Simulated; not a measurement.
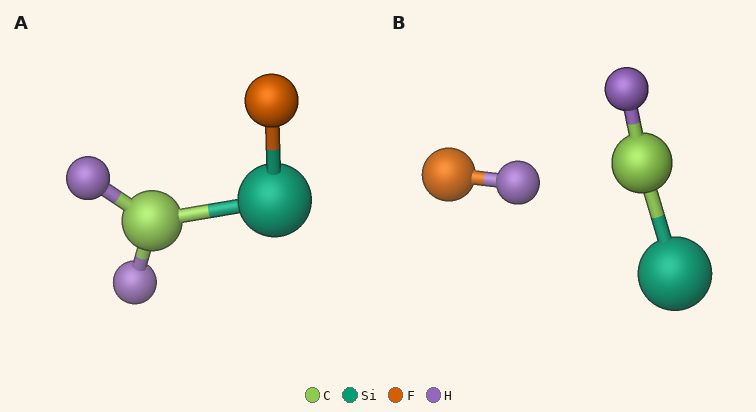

2 stationary structures of one formula. Charge −1, singlet. Geometries: PBE0-D4/def2-TZVPD. Electronic energies: RHF-CCSD(T) (frozen core)/def2-TZVPPD, without zero-point energy. No frequency run is at hand to confirm each as a minimum.

> Which structure is the most stable?

A is lowest (Cs); B lies 186.2 kJ/mol above it (Cs).

Of two timed runs behind this (CCSD(T)/def2-TZVPPD; inputs of 5 atoms), the shorter needed 8.5 s of wall time and the longer 18 s, on 2 threads of Arm Neoverse V2. The hosts were shared, and the program was a development build.
